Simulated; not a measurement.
**TaBe2N3: geometry relaxation (part 1 of 2)**

- system: TaBe2N3 (6 atoms in the cell)
- method: DFT, r2SCAN+rVV10, plane waves, PAW, no spin polarisation

The structure was built on a prototype by a generator; it need not be a known phase. The geometry comes from this level: PBEsol. Figures and captions count atoms from 1; the log counts them from 0 in places.

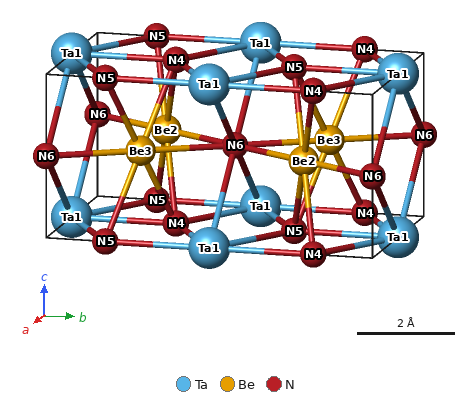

**Figure 1.** The input geometry (ball-and-stick view of the cell 2 times as large as that of the calculation, set on its symmetry axes, seen slightly off an axis; atoms are numbered from 1 in the order of the input). An atom can appear more than once, as a periodic image.

Summary:

- outcome: converged
- space group (tolerance 0.01 Å): Cmmm (65)
- electrons treated: 32
- free energy: −11277.1279 eV
- Fermi energy: 14.797 eV
- pressure: 0.00 GPa
- final volume: 48.55 Å³
- largest force (length of the vector) at the end: 0.001 eV/Å
- final cell: a = 4.019 Å, b = 4.019 Å, c = 3.496 Å, α = 90.00°, β = 90.00°, γ = 120.69°
- hardware: 2 threads of Arm Neoverse V1, 24 GiB of memory available, shared host
- wall time: 42 s (CPU time 82 s)
- peak memory: 0.57 GiB

Notes:

Spin–orbit coupling is left out, which matters for Ta.

The input:
```yaml
crystal:
  lattice:
    - [1.9846801186, -3.4941364523, 0.0]
    - [1.9846801186, 3.4941364523, 0.0]
    - [0.0, 0.0, 3.4639006857]
  atoms:
    - { symbol: Ta, position: [0.5, 0.5, 0.0] }
    - { symbol: Be, position: [0.0, 0.5, 0.5] }
    - { symbol: Be, position: [0.5, 0.0, 0.5] }
    - { symbol: "N", position: [0.1813413025, 0.8186586975, 0.0] }
    - { symbol: "N", position: [0.8186586975, 0.1813413025, 0.0] }
    - { symbol: "N", position: [0.0, 0.0, 0.5] }
kpoints:
  mp_grid: { grid: [6, 6, 6] }
hamiltonian:
  xc: r2scan
  dispersion: rvv10
scf:
  occupations: { method: fermi_dirac, width: 0.03 }
relax:
  f_tol: 0.01
  cell: {}
  max_steps: 120
```

Run as:
```bash
dft run input.yaml --threads 2 --pin off --max-ram 2211MiB --backend cpu --events-out ev --progress --plain --runs-dir out
```

Output:
```
Engine: dft, aarch64-unknown-linux-gnu
Pseudopotentials: kind: paw
Pseudopotential: Ta, paw, valence charge 13, recommended cutoff 500 eV (meta_gga), Ta.paw
Pseudopotential: Be, paw, valence charge 2, recommended cutoff 500 eV (meta_gga), Be.paw
Pseudopotential: N, paw, valence charge 5, recommended cutoff 500 eV (meta_gga), N.paw
Functional definition: r2SCAN+rVV10
  parameter k0 = 0.174
  parameter k1 = 0.065
  parameter a1 = 4.9479
  exchange = r2scan_x(k0 = k0, k1 = k1, a1 = a1)
  correlation = r2scan_c + rvv10(11.95, 0.0093)
Crystal: 6 atoms, lattice volume = 48.043 Å³
Basis set: ecut = 500 eV, 1215 PW (Γ), exchange–correlation on 144×144×120 points (64 copies of the dense FFT grid, shifted against one another)
Bands: 22, of which v1, the nominal top of the filled ones, is band 16 counted from 1 (15 counted from 0)
Symmetry: 8 space group operations
Space group: Cmmm (ITA 65), of the structure as read, at distance tolerance 3.6e-5 Å
k-points: 52 of 216
Non-local potential: Ta, projectors of the file, l = 0: 3, l = 1: 2, l = 2: 2, l = 3: 1
Non-local potential: Be, projectors of the file, l = 0: 2, l = 1: 2, l = 2: 1
Non-local potential: N, projectors of the file, l = 0: 2, l = 1: 2, l = 2: 1
PAW form: soft (Blöchl's): semilocal exchange-correlation on the pseudo side does not see the compensation charge
rVV10 density: all electrons in the spheres
PAW frozen core: Ta, regenerated for the run's functional (the file was generated under x = pbe(κ = 0.804, μ = 0.2195149727645171), c = pbe(β = 0.06672455060314922))
PAW frozen core: Be, regenerated for the run's functional (the file was generated under x = pbe(κ = 0.804, μ = 0.2195149727645171), c = pbe(β = 0.06672455060314922))
PAW frozen core: N, regenerated for the run's functional (the file was generated under x = pbe(κ = 0.804, μ = 0.2195149727645171), c = pbe(β = 0.06672455060314922))
PAW one-centre angular grid: Ta, 590 points (default); XC on 160 Gauss nodes
PAW one-centre angular grid: Be, 302 points (default); XC on 255 of its mesh's 2635 points in the sphere
PAW one-centre angular grid: N, 302 points (default); XC on 160 Gauss nodes
Initial density: superposition of atomic densities (neutral atoms: chi_scale 0, normalization atom), corrected by the library's trained network
Initial wavefunctions: pseudopotential atomic-orbital guess
Functional: x = r2scan, c = r2scan + rvv10(b = 11.95, C = 0.0093); τ floored in thin density (d = 2e-4 eV/Å³)
SCF iter   1: F=—  HF=-11276.906644 eV  |F-HF|=—  |Δ(HF+E_count)|=         —  Δρ=1.33e-2  dr2=7.76e-2  dr2_τ=2.05e-1  ethr=1.77e-3  ⟨swp⟩=6.1  Hψ=5987  notcnv=0  defer=1
preconditioner: auto → none  [metal: Δε(μ)=0.037 eV  Ē_g=10.675 eV  σ=0.030 eV  W_gap=0.29  n_scr=8 (ndim 8)  ℏωp=26.2 eV  f_vac=0.000  D(μ)=1.54/eV (n_scr^D=8)  sad-step TF]
SCF iter   2: F=—  HF=-11277.129306 eV  |F-HF|=—  |Δ(HF+E_count)|=   2.23e-1  Δρ=9.40e-3  dr2=4.36e-2  dr2_τ=1.14e-3  ethr=2.42e-4  ⟨swp⟩=2.0  Hψ=2445  notcnv=0  defer=51
SCF iter   3: F=—  HF=-11277.148487 eV  |F-HF|=—  |Δ(HF+E_count)|=   1.92e-2  Δρ=1.41e-2  dr2=1.39e-1  dr2_τ=1.33e-2  ethr=1.36e-4  ⟨swp⟩=2.6  Hψ=2014  notcnv=0  defer=51  recentre
SCF iter   4: F=—  HF=-11277.124965 eV  |F-HF|=—  |Δ(HF+E_count)|=   2.35e-2  Δρ=2.92e-3  dr2=4.44e-3  dr2_τ=3.63e-4  ethr=1.36e-4  ⟨swp⟩=2.2  Hψ=1887  notcnv=0  defer=51
SCF iter   5: F=—  HF=-11277.124719 eV  |F-HF|=—  |Δ(HF+E_count)|=   2.46e-4  Δρ=2.16e-3  dr2=2.74e-3  dr2_τ=2.61e-4  ethr=1.39e-5  ⟨swp⟩=2.2  Hψ=1803  notcnv=0  defer=50
SCF iter   6: F=—  HF=-11277.124368 eV  |F-HF|=—  |Δ(HF+E_count)|=   3.52e-4  Δρ=5.20e-4  dr2=9.70e-5  dr2_τ=1.13e-5  ethr=8.55e-6  ⟨swp⟩=2.2  Hψ=1487  notcnv=0  defer=50
SCF iter   7: F=—  HF=-11277.124394 eV  |F-HF|=—  |Δ(HF+E_count)|=   2.59e-5  Δρ=1.31e-4  dr2=7.98e-6  dr2_τ=4.60e-7  ethr=3.03e-7  ⟨swp⟩=2.6  Hψ=1812  notcnv=0  defer=50
SCF iter   8: F=—  HF=-11277.124394 eV  |F-HF|=—  |Δ(HF+E_count)|=   8.85e-7  Δρ=4.70e-5  dr2=1.23e-6  dr2_τ=8.56e-8  ethr=2.49e-8  ⟨swp⟩=2.6  Hψ=1536  notcnv=0  defer=50
SCF iter   9: F=—  HF=-11277.124394 eV  |F-HF|=—  |Δ(HF+E_count)|=   5.31e-8  Δρ=2.02e-5  dr2=2.40e-7  dr2_τ=1.63e-8  ethr=3.84e-9  ⟨swp⟩=2.0  Hψ=1343  notcnv=0  defer=50
SCF iter  10: F=-11277.124394 eV  HF=-11277.124394 eV  |F-HF|=5.46e-11  |Δ(HF+E_count)|=   2.00e-8  Δρ=1.52e-6  dr2=6.10e-10  dr2_τ=6.90e-11  ethr=3.13e-10  ⟨swp⟩=4.6  Hψ=3673  notcnv=0
SCF 1 converged in 10 iterations: F = -11277.124394 eV  dr2 = 6.10e-10
  greatest PAW one-centre occupation: 0.998 electrons in one spin orbital (limit 2), on the Ta atom at site 0 (counted from 0), in its partial waves of l = 0
relax step   1: F+E_penalty+E_count = -11277.12439435 eV  Δ(F+E_penalty+E_count) = +0.000e0 eV  max|allowed force component| = 8.482e-3 eV/Å  Δτ_max = 0.0000 Å  P = +2.210 GPa  Ω = 48.043 Å³  (10 SCF iters, dr2 threshold 1.00e-7 eV, accepted)
Crystal: 6 atoms, lattice volume = 48.400 Å³
Basis set: ecut = 500 eV, 1235 PW (Γ), exchange–correlation on 144×144×120 points (64 copies of the dense FFT grid, shifted against one another)
rVV10 density: all electrons in the spheres
Initial density: handed on by an earlier stage of this run
Initial wavefunctions: those handed on with the density
iter 1 solved again at ethr=5.10e-6 eV; its pass at ethr=3.10e-3 eV (dr2=1.63e-3 eV) is discarded
SCF iter   1: F=—  HF=-11277.125537 eV  |F-HF|=—  |Δ(HF+E_count)|=         —  Δρ=1.50e-3  dr2=1.69e-3  dr2_τ=1.45e-3  ethr=5.10e-6  ⟨swp⟩=2.1  Hψ=6565  notcnv=0
preconditioner: auto → Kerker (q_TF=auto, 2.546 Å⁻¹)  [metal: Δε(μ)=0.016 eV  Ē_g=10.558 eV  σ=0.030 eV  W_gap=0.13  n_scr=12 (ndim 8)  ℏωp=26.1 eV  f_vac=0.000  D(μ)=1.25/eV (n_scr^D=8)]
SCF iter   2: F=—  HF=-11277.127250 eV  |F-HF|=—  |Δ(HF+E_count)|=   1.71e-3  Δρ=9.26e-4  dr2=3.76e-4  dr2_τ=1.23e-4  ethr=5.10e-6  ⟨swp⟩=2.1  Hψ=1724  notcnv=0
SCF iter   3: F=—  HF=-11277.127217 eV  |F-HF|=—  |Δ(HF+E_count)|=   3.31e-5  Δρ=4.19e-4  dr2=7.84e-5  dr2_τ=2.98e-6  ethr=1.17e-6  ⟨swp⟩=1.5  Hψ=1338  notcnv=0
SCF iter   4: F=—  HF=-11277.127214 eV  |F-HF|=—  |Δ(HF+E_count)|=   3.01e-6  Δρ=1.27e-4  dr2=1.41e-5  dr2_τ=1.53e-6  ethr=2.45e-7  ⟨swp⟩=2.2  Hψ=1680  notcnv=0
SCF iter   5: F=—  HF=-11277.127213 eV  |F-HF|=—  |Δ(HF+E_count)|=   1.38e-6  Δρ=5.73e-5  dr2=1.74e-6  dr2_τ=1.75e-7  ethr=4.40e-8  ⟨swp⟩=2.6  Hψ=1685  notcnv=0
SCF iter   6: F=-11277.127212 eV  HF=-11277.127213 eV  |F-HF|=1.45e-7  |Δ(HF+E_count)|=   9.57e-8  Δρ=2.01e-5  dr2=2.07e-7  dr2_τ=2.48e-8  ethr=1.87e-9  ⟨swp⟩=4.8  Hψ=3760  notcnv=0
SCF 2 converged in 6 iterations: F = -11277.127212 eV  dr2 = 2.07e-7
relax step   2: F+E_penalty+E_count = -11277.12721245 eV  Δ(F+E_penalty+E_count) = -2.818e-3 eV  max|allowed force component| = 2.826e-3 eV/Å  Δτ_max = 0.0019 Å  P = +0.367 GPa  Ω = 48.400 Å³  energy of the carried Pulay correction = -2.025e-4 eV  (6 SCF iters, dr2 threshold 6.00e-7 eV, accepted)
Crystal: 6 atoms, lattice volume = 48.484 Å³
Basis set: ecut = 500 eV, 1243 PW (Γ), exchange–correlation on 144×144×120 points (64 copies of the dense FFT grid, shifted against one another)
rVV10 density: all electrons in the spheres
iter 1 solved again at ethr=1.15e-7 eV; its pass at ethr=3.10e-3 eV (dr2=3.68e-5 eV) is discarded
SCF iter   1: F=—  HF=-11277.127268 eV  |F-HF|=—  |Δ(HF+E_count)|=         —  Δρ=2.63e-4  dr2=3.84e-5  dr2_τ=8.31e-5  ethr=1.15e-7  ⟨swp⟩=2.0  Hψ=6384  notcnv=0
preconditioner: auto → Kerker (q_TF=auto, 2.546 Å⁻¹)  [metal: Δε(μ)=0.015 eV  Ē_g=10.545 eV  σ=0.030 eV  W_gap=0.12  n_scr=12 (ndim 8)  ℏωp=26.1 eV  f_vac=0.000  D(μ)=1.25/eV (n_scr^D=8)]
SCF iter   2: F=—  HF=-11277.127380 eV  |F-HF|=—  |Δ(HF+E_count)|=   1.12e-4  Δρ=2.13e-4  dr2=2.01e-5  dr2_τ=3.10e-6  ethr=1.15e-7  ⟨swp⟩=2.0  Hψ=1909  notcnv=0
SCF iter   3: F=—  HF=-11277.127378 eV  |F-HF|=—  |Δ(HF+E_count)|=   2.27e-6  Δρ=9.27e-5  dr2=3.85e-6  dr2_τ=3.50e-7  ethr=6.28e-8  ⟨swp⟩=1.8  Hψ=1458  notcnv=0
SCF iter   4: F=—  HF=-11277.127377 eV  |F-HF|=—  |Δ(HF+E_count)|=   1.73e-7  Δρ=3.81e-5  dr2=1.11e-6  dr2_τ=7.85e-8  ethr=1.20e-8  ⟨swp⟩=2.2  Hψ=1766  notcnv=0
SCF iter   5: F=-11277.127377 eV  HF=-11277.127377 eV  |F-HF|=2.49e-7  |Δ(HF+E_count)|=   1.03e-7  Δρ=2.08e-5  dr2=3.19e-7  dr2_τ=1.92e-8  ethr=1.87e-9  ⟨swp⟩=4.0  Hψ=3557  notcnv=0
SCF 3 converged in 5 iterations: F = -11277.127377 eV  dr2 = 3.19e-7
relax step   3: F+E_penalty+E_count = -11277.12737711 eV  Δ(F+E_penalty+E_count) = -1.647e-4 eV  max|allowed force component| = 3.437e-3 eV/Å  Δτ_max = 0.0003 Å  P = -0.006 GPa  Ω = 48.484 Å³  energy of the carried Pulay correction = -2.529e-4 eV  (5 SCF iters, dr2 threshold 6.00e-7 eV, accepted)
Crystal: 6 atoms, lattice volume = 48.532 Å³
rVV10 density: all electrons in the spheres
iter 1 solved again at ethr=2.60e-7 eV; its pass at ethr=3.10e-3 eV (dr2=8.33e-5 eV) is discarded
SCF iter   1: F=—  HF=-11277.127438 eV  |F-HF|=—  |Δ(HF+E_count)|=         —  Δρ=4.23e-4  dr2=8.82e-5  dr2_τ=8.91e-5  ethr=2.60e-7  ⟨swp⟩=2.0  Hψ=6381  notcnv=0
preconditioner: auto → Kerker (q_TF=auto, 2.545 Å⁻¹)  [metal: Δε(μ)=0.016 eV  Ē_g=10.538 eV  σ=0.030 eV  W_gap=0.13  n_scr=12 (ndim 8)  ℏωp=26.1 eV  f_vac=0.000  D(μ)=1.29/eV (n_scr^D=8)]
SCF iter   2: F=—  HF=-11277.127499 eV  |F-HF|=—  |Δ(HF+E_count)|=   6.11e-5  Δρ=2.61e-4  dr2=2.49e-5  dr2_τ=3.79e-6  ethr=2.60e-7  ⟨swp⟩=2.0  Hψ=1854  notcnv=0
SCF iter   3: F=—  HF=-11277.127496 eV  |F-HF|=—  |Δ(HF+E_count)|=   3.16e-6  Δρ=1.27e-4  dr2=7.31e-6  dr2_τ=4.54e-7  ethr=7.77e-8  ⟨swp⟩=1.4  Hψ=1275  notcnv=0
SCF iter   4: F=—  HF=-11277.127495 eV  |F-HF|=—  |Δ(HF+E_count)|=   1.28e-6  Δρ=3.47e-5  dr2=7.69e-7  dr2_τ=4.60e-8  ethr=2.28e-8  ⟨swp⟩=2.2  Hψ=1769  notcnv=0
SCF iter   5: F=-11277.127495 eV  HF=-11277.127495 eV  |F-HF|=1.02e-8  |Δ(HF+E_count)|=   3.48e-8  Δρ=1.03e-5  dr2=4.59e-8  dr2_τ=1.75e-9  ethr=5.54e-10  ⟨swp⟩=4.6  Hψ=3680  notcnv=0
SCF 4 converged in 5 iterations: F = -11277.127495 eV  dr2 = 4.59e-8
relax step   4: F+E_penalty+E_count = -11277.12749481 eV  Δ(F+E_penalty+E_count) = -1.177e-4 eV  max|allowed force component| = 8.375e-3 eV/Å  Δτ_max = 0.0005 Å  P = -0.144 GPa  Ω = 48.532 Å³  energy of the carried Pulay correction = -2.869e-4 eV  (5 SCF iters, dr2 threshold 1.77e-7 eV, accepted)
Crystal: 6 atoms, lattice volume = 48.551 Å³
rVV10 density: all electrons in the spheres
iter 1 solved again at ethr=4.73e-7 eV; its pass at ethr=3.10e-3 eV (dr2=1.51e-4 eV) is discarded
SCF iter   1: F=—  HF=-11277.127539 eV  |F-HF|=—  |Δ(HF+E_count)|=         —  Δρ=5.76e-4  dr2=1.58e-4  dr2_τ=1.22e-4  ethr=4.73e-7  ⟨swp⟩=2.0  Hψ=6422  notcnv=0
preconditioner: auto → Kerker (q_TF=auto, 2.545 Å⁻¹)  [metal: Δε(μ)=0.020 eV  Ē_g=10.536 eV  σ=0.030 eV  W_gap=0.17  n_scr=12 (ndim 8)  ℏωp=26.1 eV  f_vac=0.000  D(μ)=1.39/eV (n_scr^D=8)]
SCF iter   2: F=—  HF=-11277.127594 eV  |F-HF|=—  |Δ(HF+E_count)|=   5.46e-5  Δρ=3.28e-4  dr2=3.83e-5  dr2_τ=4.99e-6  ethr=4.73e-7  ⟨swp⟩=2.6  Hψ=1895  notcnv=0
SCF iter   3: F=—  HF=-11277.127589 eV  |F-HF|=—  |Δ(HF+E_count)|=   5.07e-6  Δρ=1.63e-4  dr2=1.21e-5  dr2_τ=6.30e-7  ethr=1.20e-7  ⟨swp⟩=1.0  Hψ=1146  notcnv=0
SCF iter   4: F=—  HF=-11277.127587 eV  |F-HF|=—  |Δ(HF+E_count)|=   2.23e-6  Δρ=3.53e-5  dr2=7.57e-7  dr2_τ=4.86e-8  ethr=3.77e-8  ⟨swp⟩=2.3  Hψ=1770  notcnv=0
SCF iter   5: F=-11277.127587 eV  HF=-11277.127587 eV  |F-HF|=3.04e-8  |Δ(HF+E_count)|=   9.47e-9  Δρ=1.82e-5  dr2=1.28e-7  dr2_τ=1.05e-8  ethr=7.53e-10  ⟨swp⟩=4.4  Hψ=3642  notcnv=0
SCF 5 converged in 5 iterations: F = -11277.127587 eV  dr2 = 1.28e-7
relax step   5: F+E_penalty+E_count = -11277.12758665 eV  Δ(F+E_penalty+E_count) = -9.184e-5 eV  max|allowed force component| = 5.924e-3 eV/Å  Δτ_max = 0.0003 Å  P = -0.096 GPa  Ω = 48.551 Å³  energy of the carried Pulay correction = -3.080e-4 eV  (5 SCF iters, dr2 threshold 2.41e-7 eV, accepted)
Crystal: 6 atoms, lattice volume = 48.550 Å³
rVV10 density: all electrons in the spheres
iter 1 solved again at ethr=2.16e-7 eV; its pass at ethr=3.10e-3 eV (dr2=6.91e-5 eV) is discarded
```
